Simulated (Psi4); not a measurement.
**BH3F− (SMILES [H][B-]([H])([H])F) at SOGGA11-X/aug-cc-pVTZ-DK (DKH2, density fitting)**

What is the vertical electron affinity of BH3F− at SOGGA11-X/aug-cc-pVTZ-DK (DKH2, density fitting)? 

The calculation is run with Psi4 1.11.

2 further runs of the same task are left out: 2 set aside as unsound or not needed.

## (1) The molecule

BH3F−: 5 atoms, total charge -1, spin state singlet. SMILES: `[H][B-]([H])([H])F`. The coordinates come from a GFN2-xTB relaxation.

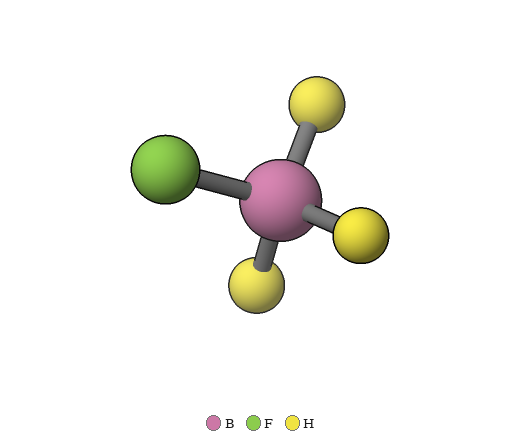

The structure, seen from a chosen angle (boron pink, fluorine green, hydrogen yellow).

## (2) A single-point energy at SOGGA11-X/aug-cc-pVTZ-DK (DKH2, density fitting)

Contents of job.py:

```python
import psi4

psi4.set_memory(1600000000)
psi4.set_num_threads(1)
psi4.core.set_output_file('output.dat', False)

mol = psi4.geometry("""
-1 1
B     -0.000350     0.000360    -0.057130
F      0.012500    -0.020940     1.389230
H      1.160070     0.011720    -0.454270
H     -0.590550     1.012650    -0.424140
H     -0.581670    -1.003790    -0.453700
symmetry c1
""")

psi4.set_options(dict(basis='aug-cc-pVTZ-DK', reference='rks', relativistic='dkh', dkh_order=2))

e_tot = psi4.energy('sogga11-x', molecule=mol)
print(f'sogga11-x energy: {e_tot:.10f} Eh')
```

The run is started by

```sh
python job.py
```

output.dat:

```text
[...]
  Running in c1 symmetry.
[...]
  Nuclear repulsion =   30.296986634617177
[...]
  Multiplicity = 1
[...]
  Nalpha       = 9
  Nbeta        = 9
[...]
    Number of basis functions: 161
[...]
   @DF-RKS iter   1:  -126.50402215115727   -6.04977e-01   3.29950e-03 ADIIS/DIIS
[...]
   @DF-RKS iter   7:  -126.66476961231008   -9.77560e-08   4.00935e-07 DIIS
[...]
    Orbital Energies [Eh]
    ---------------------
    Doubly Occupied:
       1A    -24.834246     2A     -6.701045     3A     -1.023942
       4A     -0.350137     5A     -0.236830     6A     -0.236774
       7A     -0.224394     8A     -0.091615     9A     -0.091401
[...]
  @DF-RKS Final Energy:  -126.66476961231008
   => Energetics <=
    Nuclear Repulsion Energy =             30.2969866346171770
    One-Electron Energy =                -239.2527405509475784
    Two-Electron Energy =                  92.0385742976334598
    DFT Exchange-Correlation Energy =      -9.7475899936131434
    Empirical Dispersion Energy =           0.0000000000000000
    VV10 Nonlocal Energy =                  0.0000000000000000
    Total Energy =                       -126.6647696123100815
[...]
 Multipole Moments:
 ------------------------------------------------------------------------------------
     Multipole            Electronic (a.u.)      Nuclear  (a.u.)        Total (a.u.)
 ------------------------------------------------------------------------------------
 L = 1.  Multiply by 2.5417464519 to convert [e a0] to [Debye]
 Dipole X            :          0.0383502           -0.0289836            0.0093666
 Dipole Y            :         -0.0655861            0.0490440           -0.0165421
 Dipole Z            :          4.1508954           -3.1816677            0.9692277
 Magnitude           :                                                    0.9694141
[...]
```

Standard output:

```text
sogga11-x energy: -126.6647696123 Eh
```

It took 5.1 s on 1 thread of AMD EPYC 9B45 (Zen 5), shared host; peak memory 0.75 GiB.

## (3) Doublet [BH3F]2−

Contents of run.py:

```python
import numpy as np
from ase.calculators.psi4 import Psi4
from ase import Atoms

atoms = Atoms(['B', 'F', 'H', 'H', 'H'], positions=[
    [-0.000350, 0.000360, -0.057130],
    [0.012500, -0.020940, 1.389230],
    [1.160070, 0.011720, -0.454270],
    [-0.590550, 1.012650, -0.424140],
    [-0.581670, -1.003790, -0.453700],
])
calc = Psi4(atoms=atoms, method='sogga11-x', basis='aug-cc-pVTZ-DK', memory='1600MB', num_threads=1, charge=-2, multiplicity=2, label='calc', reference='uks')
calc.psi4.set_options({'relativistic': 'dkh', 'dkh_order': 2})
atoms.calc = calc

print(f'energy: {atoms.get_potential_energy():.6f} eV')
```

The run is started by

```sh
python run.py
```

calc.dat:

```text
[...]
  Running in c1 symmetry.
[...]
  Nuclear repulsion =   30.296986634617177
[...]
  Multiplicity = 2
[...]
  Nalpha       = 10
  Nbeta        = 9
[...]
    Number of basis functions: 161
[...]
   @DF-UKS iter   1:  -125.94435068660422   -4.53053e-02   4.77486e-03 DIIS/ADIIS
[...]
   @DF-UKS iter  15:  -126.53104141909719    1.70890e-08   1.95734e-07 DIIS
[...]
   @S^2 Observed:                7.508689324E-01
[...]
    Orbital Energies [Eh]
    ---------------------
    Alpha Occupied:
       1A    -24.723702     2A     -6.591770     3A     -0.913426
       4A     -0.240411     5A     -0.126338     6A     -0.126280
       7A     -0.115241     8A      0.017783     9A      0.018008
      10A      0.145720
    Alpha Virtual:
      11A      0.184266    12A      0.184360    13A      0.207642
      14A      0.221545    15A      0.221579    16A      0.337526
      17A      0.367224    18A      0.367292    19A      0.376246
      20A      0.403788    21A      0.433837    22A      0.434110
      23A      0.462907    24A      0.462969    25A      0.464019
[...]
  @DF-UKS Final Energy:  -126.53104141909719
   => Energetics <=
    Nuclear Repulsion Energy =             30.2969866346171770
    One-Electron Energy =                -241.0785504006213387
    Two-Electron Energy =                  94.0384343595027445
    DFT Exchange-Correlation Energy =      -9.7879120125957897
    Empirical Dispersion Energy =           0.0000000000000000
    VV10 Nonlocal Energy =                  0.0000000000000000
    Total Energy =                       -126.5310414190971926
[...]
 Multipole Moments:
 ------------------------------------------------------------------------------------
     Multipole            Electronic (a.u.)      Nuclear  (a.u.)        Total (a.u.)
 ------------------------------------------------------------------------------------
 L = 1.  Multiply by 2.5417464519 to convert [e a0] to [Debye]
 Dipole X            :          0.0389132           -0.0289836            0.0099296
 Dipole Y            :         -0.0926354            0.0490440           -0.0435913
 Dipole Z            :          4.0904571           -3.1816677            0.9087893
 Magnitude           :                                                    0.9098884
[...]
```

The script printed:

```text
energy: -3443.085012 eV
```

Run time: 14 s. Hardware: 1 thread of AMD EPYC 9B45 (Zen 5), shared host; peak memory 0.77 GiB.

## (4) Results

At SOGGA11-X/aug-cc-pVTZ-DK (DKH2, density fitting):

```
                                                            quantity          value
                                         singlet BH3F−: total energy  -126.66477 Eh
                                          singlet BH3F−: HOMO energy       -2.49 eV
                                          singlet BH3F−: LUMO energy        3.21 eV
singlet BH3F−: HOMO–LUMO gap (to an unbound level, set by the basis)        5.69 eV
                                      doublet [BH3F]2−: total energy  -126.53104 Eh
                doublet [BH3F]2−: HOMO energy (highest over α and β)        3.97 eV
                 doublet [BH3F]2−: LUMO energy (lowest over α and β)        4.11 eV
                                              doublet [BH3F]2−: ⟨S²⟩          0.751
                 vertical electron affinity (to the doublet dianion)      -3.639 eV
```

The dianion lies 3.64 eV (84 kcal/mol) above the anion: the electron isn't bound at this level, and such a value depends on the basis. The HOMO (doublet [BH3F]2−) lies at positive energy, 3.97 eV; only total energies tell whether the electron is bound.
